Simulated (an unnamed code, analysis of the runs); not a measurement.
## (CH2)2 chain with thiolate ends, between Cu electrodes: current against bias, fitted and tested on a withheld row

System: (CH2)2 chain with thiolate ends, between Cu electrodes, 47 Cu, 2 S, 2 C and 4 H in the cell. Electrodes: Cu; the apex atoms were set 7.589 Å apart; the free molecule is SCCS. Cell as run: a = 7.700, b = 7.700, c = 19.871 Å, angles 90.0, 90.0, 60.0°, 55 atoms. From the study “A single-molecule junction: (CH2)2 chain with thiolate ends, between Cu (111) faces with adatoms”.

Method: DFT PBE, plane waves, PAW; relaxation of a junction, electrodes held but for their tips; Landauer integrals over the computed T(E), interpolated linearly between its energies (unnamed code). The program's warnings: lead step over 25 meV and xc potential rough in thin density. The junction conducts 0.157 G₀ at 300 K; the nearest peak of T(E) above 0.3 on either side, where the window holds one (others may lie past its ends), lies 0.39 eV below and 0.07 eV above the Fermi level. A peak of T(E) lies close to the Fermi level, so the values hang on its place, which a semilocal functional gives only roughly, and a spin-polarised solution was not tried. The mesh of 4 × 4 points across the current is coarse: where the lead's channel count steps, T(E) can show bumps that belong to the mesh. A cell with an odd number of electrons ran without spin; a level of the scatterer near the Fermi level could split if spin were allowed. The cutoff lies under the value recommended for these files.

Current from the zero-bias T(E). The two levels move by half the bias each and T(E) is held rigid.

Computed values, one withheld:

| bias (V) | current (μA) |
| --- | --- |
| 0 | 0.00 |
| 0.1 | ? |
| 0.2 | 2.91 |
| 0.3 | 4.52 |
| 0.4 | 6.14 |
| 0.5 | 8.21 |
| 0.6 | 11.14 |
| 0.7 | 14.89 |
| 0.8 | 19.05 |

Fit the rows given and predict the current at bias = 0.1 V.

**Law.** With a transmission fixed at zero bias and a window split evenly, the current is odd in the bias: the first term is the conductance and the next ones follow the change of the transmission across the window. In symbols, I = c1 V + c3 V³ + c5 V⁵, with current in μA.

**Fit.** Least squares on 7 rows gives c1 = 13.4994, c3 = 11.5522 and c5 = 7.4051.

| bias (V) | computed | fit | computed − fit |
| --- | --- | --- | --- |
| 0.2 | 2.91 | 2.795 | 0.115 |
| 0.3 | 4.52 | 4.380 | 0.140 |
| 0.4 | 6.14 | 6.215 | -0.075 |
| 0.5 | 8.21 | 8.425 | -0.215 |
| 0.6 | 11.14 | 11.171 | -0.031 |
| 0.7 | 14.89 | 14.657 | 0.233 |
| 0.8 | 19.05 | 19.141 | -0.091 |

In this fit the linear term is a conductance of 0.174 G₀ (G₀ = 77.48 μS).

**Prediction.** At bias = 0.1 V the law predicts 1.362 μA. The computed value is 1.33 μA, 0.032 below the prediction. The row lies between zero, where the law vanishes, and the first fitted row, so this is an interpolation. The miss is smaller than the rms residual of the fit, 0.146.

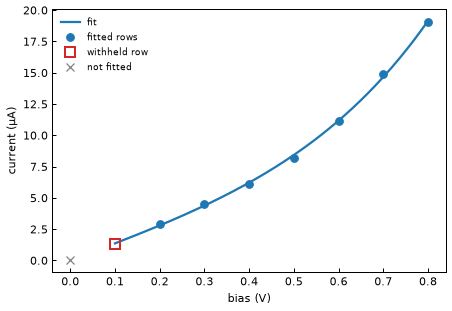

The rows, the fitted law and the withheld row.

Measured cost: 27 min on 8 threads of Intel Xeon at 2.70GHz, shared host (unnamed code, SCF, transmission and DOS, PBE, Cu47H4C2S2, 55 atoms, k-mesh 4×4×1, cutoff 420 eV).

[Hosts, paths, dates, database ids (printed as entryN), source tags and the programs' standing remarks are cut or masked in the printed files.]
